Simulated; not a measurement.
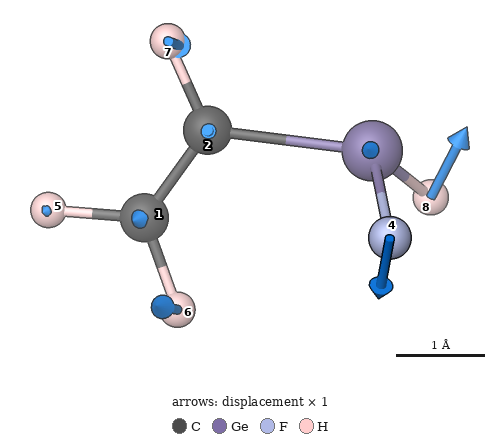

A relaxation of C$_{2}$H$_{4}$FGe (multiplicity 2) (coarse preliminary run). The starting structure is drawn; blue arrows show the displacements, at their true length. The two geometries are superimposed by the best rigid fit.

The picture is a ball-and-stick view, seen from a free direction.

The start comes from a force field.

Level of theory: UKS PBE-D4/def2-SVP. Settings: force threshold 0.03 eV/Å; at most 200 steps.

### What did the optimiser do to the structure, and how much energy did it gain?

Over 13 accepted moves (14 points after the start) the energy falls by 55.7 kJ/mol. Largest force component: 4.5 eV/Å at the start, 0.0052 eV/Å at the end. The line search rejected the trial step at point 2 of the run, counted from 0. The atom that moves furthest after the best rigid fit is the F atom (1.05 Å). Largest moves by element: F 1.05 Å, H 0.99 Å, C 0.26 Å, Ge 0.22 Å. Near-neighbour distances that change, for instance: C–C 1.265 → 1.350 Å, Ge–H 1.491 → 1.574 Å, F–Ge 1.732 → 1.776 Å, C–Ge 1.920 → 1.947 Å. Among the angles between lasting bonds that change: F–Ge–H 114.2° → 106.1°, C–Ge–F 108.8° → 104.0°, H–C–H 112.8° → 117.1°. Among other motions, groups turn about C–Ge by about 65°. Cost: 19 s on 4 threads of Arm Neoverse V2, on a shared host.
